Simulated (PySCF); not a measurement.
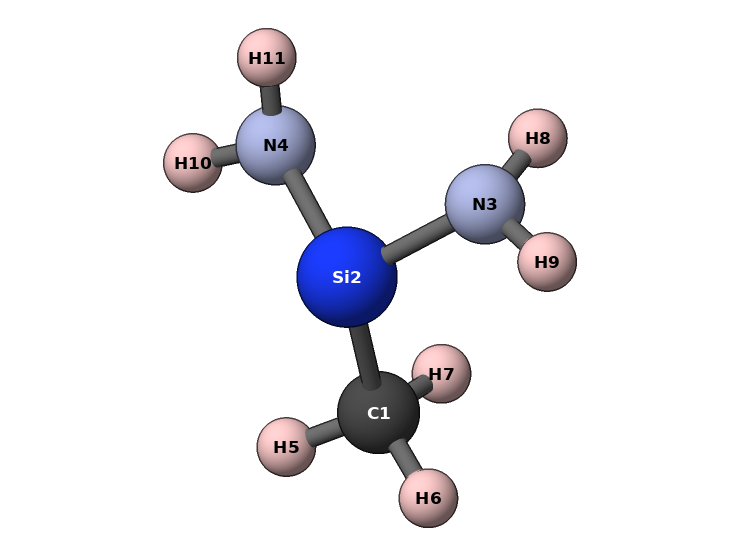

The questions are on Mulliken spin populations. State: neutral, doublet. The geometry was computed by an optimisation with GFN2-xTB. No frequency run is at hand to confirm it as a minimum. Method: UKS B3LYP, pcH-1 on C H N Si, non-relativistic (PySCF 2.14.0).

Give the Mulliken spin populations atom by atom.

```csv
atom,value (e)
C1,0.07
Si2,0.78
N3,0.02
N4,0.10
H5,−0.01
H6,−0.01
H7,0.03
H8,0.03
H9,0.00
H10,0.00
H11,0.00
```

Mulliken values depend strongly on the basis set. The geometry is semi-empirical. Around Si such bond lengths and angles can be off by a tenth of an ångström or more and by several degrees, and values that hang on the shape move with them.

Run time: the PySCF run behind this (11 atoms in its input) took 22 s (wall time) on one thread of Arm Neoverse V1, with a peak memory of 0.69 GiB. The host was shared with other jobs, which can slow a run.
